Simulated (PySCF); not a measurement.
# C$_{5}$H$_{7}$AlFN: spin–spin coupling calculation

C$_{5}$H$_{7}$AlFN, computed with PBE0/pcseg-1 indirect spin-spin coupling, non-relativistic, gas phase (PySCF 2.14.0).

Some settings of this run were made unusual or wrong on purpose. The geometry comes from this level: GFN2-xTB. Figures and captions count atoms from 1; the log counts them from 0 in places.

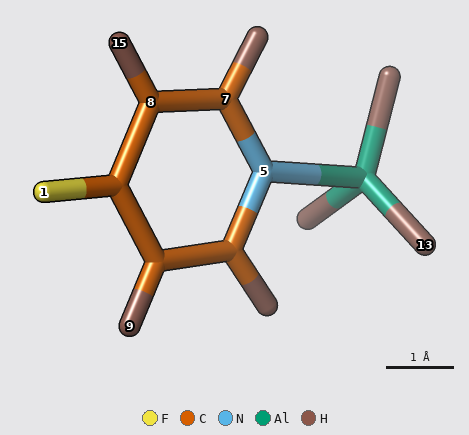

*The structure as given in the input (stick view, seen at a tilt; atoms are numbered from 1 in the order of the input). Sticks mark near contacts.*

Bond lengths as drawn: Al–H 1.57 to 1.58 Å, Al–N 2.00 Å, C–C 1.38 to 1.39 Å, C–F 1.33 Å, C–H 1.08 Å and C–N 1.32 Å.

Input file
```
{"job": {"kind": "j", "xc": "PBE0", "basis": "pcseg-1", "scf": {"level_shift": 0.9, "max_cycle": 76}}, "charge": 0, "multiplicity": 1}
F     -3.450110     0.359172    -0.016290
C     -2.120789     0.256947     0.007194
C     -1.532196    -0.974968     0.266115
C     -0.152511    -1.021153     0.274374
N      0.596406     0.047024     0.053313
Al     2.541481    -0.405992    -0.061758
C      0.030610     1.216883    -0.192154
C     -1.342754     1.380839    -0.228152
H     -2.137787    -1.848237     0.446020
H      0.405509    -1.930367     0.462027
H      3.126868     1.039331    -0.260141
H      2.421243    -1.361543    -1.311852
H      2.691242    -1.119053     1.335508
H      0.717679     2.033808    -0.363061
H     -1.799305     2.335298    -0.433055
```

The first line tells a small driver script what to run in PySCF; the rest is the geometry in Å.

Hardware: 1 CPU thread, shared host.

Run as:
```bash
OMP_NUM_THREADS=1 python <driver script> task.json out
```

Output
```
final grid: 128136 points
cycle   1  E = -590.9335129856  dE =  1.476e+00  |g| = 8.996e-01  |ddm| = 3.875e+00
cycle   2  E = -591.1312405825  dE = -1.977e-01  |g| = 3.301e-01  |ddm| = 7.608e-01
cycle   3  E = -591.1579948741  dE = -2.675e-02  |g| = 1.195e-01  |ddm| = 2.958e-01
cycle   4  E = -591.1637885737  dE = -5.794e-03  |g| = 6.580e-02  |ddm| = 1.662e-01
cycle   5  E = -591.1657982563  dE = -2.010e-03  |g| = 3.674e-02  |ddm| = 1.018e-01
cycle   6  E = -591.1665422220  dE = -7.440e-04  |g| = 2.281e-02  |ddm| = 6.745e-02
cycle   7  E = -591.1668574219  dE = -3.152e-04  |g| = 1.467e-02  |ddm| = 4.365e-02
cycle   8  E = -591.1670000318  dE = -1.426e-04  |g| = 1.031e-02  |ddm| = 2.860e-02
cycle   9  E = -591.1670719818  dE = -7.195e-05  |g| = 7.666e-03  |ddm| = 1.885e-02
cycle  10  E = -591.1671121001  dE = -4.012e-05  |g| = 5.782e-03  |ddm| = 1.264e-02
cycle  11  E = -591.1671348624  dE = -2.276e-05  |g| = 4.936e-03  |ddm| = 8.935e-03
cycle  12  E = -591.1671493021  dE = -1.444e-05  |g| = 4.027e-03  |ddm| = 6.333e-03
cycle  13  E = -591.1671586832  dE = -9.381e-06  |g| = 3.278e-03  |ddm| = 4.679e-03
cycle  14  E = -591.1671645961  dE = -5.913e-06  |g| = 2.749e-03  |ddm| = 3.561e-03
cycle  15  E = -591.1671685830  dE = -3.987e-06  |g| = 2.305e-03  |ddm| = 2.802e-03
cycle  16  E = -591.1671712459  dE = -2.663e-06  |g| = 1.924e-03  |ddm| = 2.177e-03
cycle  17  E = -591.1671730599  dE = -1.814e-06  |g| = 1.583e-03  |ddm| = 1.735e-03
cycle  18  E = -591.1671742788  dE = -1.219e-06  |g| = 1.301e-03  |ddm| = 1.393e-03
cycle  19  E = -591.1671751034  dE = -8.246e-07  |g| = 1.063e-03  |ddm| = 1.132e-03
cycle  20  E = -591.1671756558  dE = -5.524e-07  |g| = 8.726e-04  |ddm| = 9.147e-04
cycle  21  E = -591.1671760294  dE = -3.736e-07  |g| = 7.177e-04  |ddm| = 7.458e-04
cycle  22  E = -591.1671762820  dE = -2.525e-07  |g| = 5.882e-04  |ddm| = 6.104e-04
cycle  23  E = -591.1671764538  dE = -1.718e-07  |g| = 4.831e-04  |ddm| = 5.019e-04
cycle  24  E = -591.1671765717  dE = -1.179e-07  |g| = 3.929e-04  |ddm| = 4.154e-04
cycle  25  E = -591.1671766513  dE = -7.963e-08  |g| = 3.217e-04  |ddm| = 3.407e-04
cycle  26  E = -591.1671767050  dE = -5.373e-08  |g| = 2.678e-04  |ddm| = 2.811e-04
cycle  27  E = -591.1671767422  dE = -3.719e-08  |g| = 2.191e-04  |ddm| = 2.331e-04
cycle  28  E = -591.1671767675  dE = -2.533e-08  |g| = 1.794e-04  |ddm| = 1.929e-04
cycle  29  E = -591.1671767847  dE = -1.719e-08  |g| = 1.475e-04  |ddm| = 1.590e-04
cycle  30  E = -591.1671767965  dE = -1.177e-08  |g| = 1.205e-04  |ddm| = 1.316e-04
cycle  31  E = -591.1671768044  dE = -7.928e-09  |g| = 9.908e-05  |ddm| = 1.078e-04
cycle  32  E = -591.1671768098  dE = -5.391e-09  |g| = 8.157e-05  |ddm| = 8.898e-05
cycle  33  E = -591.1671768135  dE = -3.677e-09  |g| = 6.745e-05  |ddm| = 7.351e-05
cycle  34  E = -591.1671768160  dE = -2.512e-09  |g| = 5.536e-05  |ddm| = 6.078e-05
cycle  35  E = -591.1671768177  dE = -1.725e-09  |g| = 4.516e-05  |ddm| = 5.032e-05
cycle  36  E = -591.1671768189  dE = -1.166e-09  |g| = 3.694e-05  |ddm| = 4.150e-05
cycle  37  E = -591.1671768197  dE = -7.858e-10  |g| = 3.077e-05  |ddm| = 3.405e-05
level shift removed, Fock matrix diagonalised once more
converged SCF energy = -591.1671768197

Indirect spin-spin couplings (Hz)
  i      j    bonds     total        FC       PSO       DSO        SD
  0 F    1 C    1   -240.307  -220.295   -21.943     1.013     0.918
  0 F    2 C    2     19.728    32.379   -16.333    -0.101     3.782
  0 F    3 C    3      5.627     3.331     3.610    -0.313    -1.001
  0 F    4 N    4     -7.985    -2.928    -1.075     0.117    -4.099
  0 F    6 C    3      5.783     3.522     3.549    -0.317    -0.970
  0 F    7 C    2     19.760    32.537   -16.637    -0.104     3.964
  0 F    8 H    3      2.039     6.049    -3.124    -0.094    -0.793
  0 F    9 H    4      5.752     5.873     1.377    -1.357    -0.140
  0 F   10 H    6     -0.404    -0.038     0.348    -0.665    -0.050
  0 F   11 H    6      1.275     1.507     0.314    -0.577     0.031
  0 F   12 H    6      0.700     1.001     0.338    -0.630    -0.009
  0 F   13 H    4      5.684     5.838     1.386    -1.380    -0.161
  0 F   14 H    3      1.981     6.071    -3.195    -0.100    -0.795
  1 C    2 C    1     83.977    90.254    -6.600     0.322         -
  1 C    3 C    2     -1.931    -2.023     0.043     0.050         -
  1 C    4 N    3     -5.556    -4.227    -0.126    -0.017    -1.187
  1 C    5 Al   4     -0.565    -0.520    -0.003    -0.042         -
  1 C    6 C    2     -1.942    -2.030     0.041     0.047         -
  1 C    7 C    1     84.487    90.875    -6.710     0.321         -
  1 C    8 H    2     -5.591    -4.483    -0.936    -0.172         -
  1 C    9 H    3      8.577     8.788     0.185    -0.396         -
  1 C   11 H    5      1.287     1.326     0.053    -0.092         -
  1 C   12 H    5      0.972     1.028     0.069    -0.126         -
  1 C   13 H    3      8.458     8.672     0.192    -0.406         -
  1 C   14 H    2     -5.706    -4.570    -0.960    -0.176         -
  2 C    3 C    1     77.336    84.317    -7.257     0.276         -
  2 C    4 N    2      3.297     2.626     0.131     0.002     0.538
  2 C    5 Al   3      2.337     2.236     0.157    -0.056         -
  2 C    6 C    3      8.113     7.905     0.202     0.006         -
  2 C    7 C    2      1.045     0.821     0.226    -0.002         -
  2 C    8 H    1    169.489   168.679    -0.188     0.998         -
  2 C    9 H    2      3.753     4.808    -0.769    -0.287         -
  2 C   10 H    4      1.191     1.307     0.130    -0.245         -
  2 C   11 H    4     -0.712    -0.708     0.087    -0.091         -
  2 C   12 H    4     -0.438    -0.419     0.099    -0.117         -
  2 C   13 H    4     -2.374    -2.184     0.261    -0.451         -
  2 C   14 H    3      3.249     3.417     0.339    -0.507         -
  3 C    4 N    1    -16.603   -20.760     4.990    -0.122    -0.710
  3 C    5 Al   2      2.748     2.816    -0.074     0.006         -
  3 C    6 C    2     -5.735    -5.318    -0.385    -0.032         -
  3 C    7 C    3      8.261     8.043     0.211     0.008         -
  3 C    8 H    2     -0.708     0.624    -1.072    -0.261         -
  3 C    9 H    1    180.948   180.380    -0.528     1.096         -
  3 C   10 H    3      3.569     3.803     0.091    -0.325         -
  3 C   11 H    3      2.600     2.567    -0.117     0.149         -
  3 C   12 H    3      3.559     3.563    -0.156     0.152         -
  3 C   13 H    3      9.550     9.949     0.187    -0.587         -
  3 C   14 H    4     -1.491    -1.338     0.289    -0.443         -
  4 N    5 Al   1     -3.376    -3.078     0.224    -0.061    -0.461
  4 N    6 C    1    -17.832   -21.962     4.971    -0.121    -0.721
  4 N    7 C    2      3.467     2.764     0.154     0.001     0.548
  4 N    8 H    3     -1.917    -2.126    -0.006     0.192     0.024
  4 N    9 H    2     -4.673    -5.570     0.860     0.047    -0.010
  4 N   10 H    2     -2.731    -2.742     0.096    -0.056    -0.030
  4 N   11 H    2     -1.420    -1.406     0.054    -0.073     0.005
  4 N   12 H    2     -1.583    -1.590     0.080    -0.060    -0.013
  4 N   13 H    2     -4.352    -5.225     0.842     0.057    -0.026
  4 N   14 H    3     -2.011    -2.228     0.001     0.191     0.025
  5 Al   6 C    2      2.180     2.437    -0.233    -0.024         -
  5 Al   7 C    3      1.933     2.037    -0.046    -0.058         -
  5 Al   8 H    4     -0.276    -0.179     0.141    -0.238         -
  5 Al   9 H    3      2.704     2.787    -0.285     0.202         -
  5 Al  10 H    1    227.472   228.475    -1.247     0.244         -
  5 Al  11 H    1    229.265   230.485    -1.474     0.255         -
  5 Al  12 H    1    229.952   231.165    -1.463     0.250         -
  5 Al  13 H    3      1.689     1.881    -0.241     0.050         -
  5 Al  14 H    4     -0.272    -0.131     0.112    -0.253         -
  6 C    7 C    1     76.692    83.524    -7.104     0.273         -
  6 C    8 H    4     -1.458    -1.300     0.289    -0.446         -
  6 C    9 H    3      9.529     9.936     0.179    -0.585         -
  6 C   10 H    3      2.712     2.732    -0.177     0.156         -
  6 C   11 H    3      2.023     2.119     0.060    -0.157         -
  6 C   12 H    3      1.972     2.129     0.075    -0.232         -
  6 C   13 H    1    181.285   180.727    -0.489     1.047         -
  6 C   14 H    2     -0.448     0.866    -1.048    -0.266         -
  7 C    8 H    3      3.194     3.359     0.342    -0.507         -
  7 C    9 H    4     -2.400    -2.218     0.262    -0.444         -
  7 C   11 H    4     -0.517    -0.447     0.092    -0.162         -
  7 C   12 H    4     -0.166    -0.069     0.107    -0.203         -
  7 C   13 H    2      4.098     5.154    -0.758    -0.299         -
  7 C   14 H    1    169.445   168.623    -0.175     0.997         -
  8 H    9 H    3      5.076     5.169     0.280    -0.373         -
  8 H   10 H    5     -0.452     0.032     0.570    -1.055         -
  8 H   14 H    4      0.826     1.556     1.286    -2.017         -
  9 H   10 H    4     -0.408     0.588     0.418    -1.415         -
  9 H   13 H    4     -0.969    -0.243     1.331    -2.056         -
 10 H   11 H    2      3.877     5.450     0.247    -1.820         -
 10 H   12 H    2      4.082     5.684     0.255    -1.858         -
 10 H   13 H    4      0.496    -0.374    -0.930     1.800         -
 11 H   12 H    2      3.145     4.551     0.233    -1.640         -
 11 H   13 H    4     -0.966    -0.575     0.236    -0.627         -
 12 H   13 H    4     -0.693    -0.164     0.308    -0.837         -
 12 H   14 H    5     -0.188     0.206     0.539    -0.933         -
 13 H   14 H    3      4.947     5.069     0.289    -0.412         -
```

What the run reported

- outcome: converged
- total energy: −591.167177 hartree
- HOMO: −7.25 eV
- LUMO: −2.08 eV
- dipole moment: 5.41 D
- wall time: 49 s
- peak memory: 0.82 GiB

What went wrong

Some settings of this run were drawn to be unusual or wrong. It converged; results that depend on the unusual settings are not reference values.

Hardware: one thread of Arm Neoverse V1. The machine was shared with other jobs.
